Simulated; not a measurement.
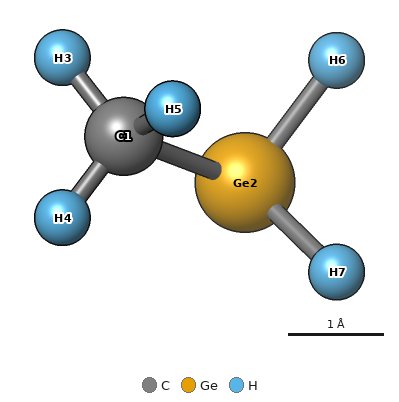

The structure as given in the input (ball-and-stick view, seen at a tilt; atoms are numbered from 1 in the order of the input). Sticks mark near contacts.

# Single-point calculation, with input and output: CH$_{5}$Ge (charge −1)

System: CH$_{5}$Ge, charge −1, SMILES [CH3][GeH2-].
Method: RKS wB97M-V/def2-TZVPPD.

The geometry comes from this level: PBE0-D4/def2-TZVPPD.

### The input
```yaml
crystal:
  periodic: [false, false, false]
  atoms:
    - { symbol: C, position_ang: [-1.6239923, -0.14100527, 0.56682648] }
    - { symbol: Ge, position_ang: [0.32747767, 0.03529853, -0.06785426] }
    - { symbol: H, position_ang: [-2.24430939, 0.59540726, 0.04496393] }
    - { symbol: H, position_ang: [-2.00315272, -1.1347746, 0.30587278] }
    - { symbol: H, position_ang: [-1.74984831, 0.00386006, 1.6438006] }
    - { symbol: H, position_ang: [0.63105351, 1.39466204, 0.75666892] }
    - { symbol: H, position_ang: [0.95014155, -0.89404802, 1.10196156] }
total_charge: -1
basis:
  gaussian: { orbitals: def2-TZVPPD.json }
hamiltonian:
  xc: { name: wB97M-V }
```

Hardware: 4 threads of Intel Xeon (Sapphire Rapids), 64 GiB of memory available, shared host.

Run as:
```bash
dft run input.yaml --threads 4 --pin off --max-ram 10240MiB --backend cpu --events-out ev --progress --plain --runs-dir out
```

### Output
```
Engine: dft, x86_64-unknown-linux-gnu
Functional definition: wB97M-V
  parameter omega = 0.3/bohr
  parameter cx = 0.15
  parameter cx01 = 1.007
  parameter cx10 = 0.259
  parameter css00 = 0.443
  parameter css04 = -1.437
  parameter css10 = -4.535
  parameter css20 = -3.390
  parameter css43 = 4.278
  parameter cos00 = 1.000
  parameter cos10 = 1.358
  parameter cos20 = 2.924
  parameter cos21 = -8.812
  parameter cos60 = -1.390
  parameter cos61 = 9.142
  parameter b = 6.0
  parameter c = 0.01
  gx(w, u) = 1 - cx + cx01*u + cx10*w
  gss(w, u) = css00 + css04*u^4 + css10*w + css20*w^2 + css43*w^4*u^3
  gos(w, u) = cos00 + cos10*w + (cos20 + cos21*u)*w^2 + (cos60 + cos61*u)*w^6
  exchange = spin_sum(e_x_unif_sr(omega)*gx(b97_w, b97_u_x)) + cx*exact_x_sr(omega) + exact_x_lr(omega)
  correlation = spin_sum(e_c_pw_mod_same_spin*gss(b97_w, b97_u_same))
      + integral(e_c_pw_mod_opposite_spin*gos(b97_w_opposite, b97_u_opposite)) + vv10(b, c)
883 factors; their error is unknown
252 factors; integrals over basis functions are off by at most 1.5e-5 eV
mean field evaluation 1: about -57632.2398 eV, gradient 2.1e1 eV
mean field evaluation 2: about -57632.6533 eV, gradient 1.8e1 eV
mean field evaluation 4: about -57632.9636 eV, gradient 5.4e-1 eV
mean field evaluation 8: about -57633.0966 eV, gradient 3.8e-1 eV
mean field evaluation 16: about -57633.0969 eV, gradient 5.5e-5 eV
mean field -57633.09685690 eV, -2117.9772443750 hartree, gradient 5.5e-5 eV, S^2 0.000000; 0 other end points of the search recorded, 0 dependent functions left out
reference -57633.09691157 eV, -2117.9772463842 hartree; 22, 22 occupied and 154, 154 virtual orbitals, 883 factors
Total energy: -57633.09691157 eV, -2117.9772463842 hartree
```

### Results in brief

- outcome: converged
- total energy: −57633.0969 eV
- SCF solution under orbital rotations: stable
- wall time: 2.8 s (CPU time 10 s)
- peak memory: 0.46 GiB
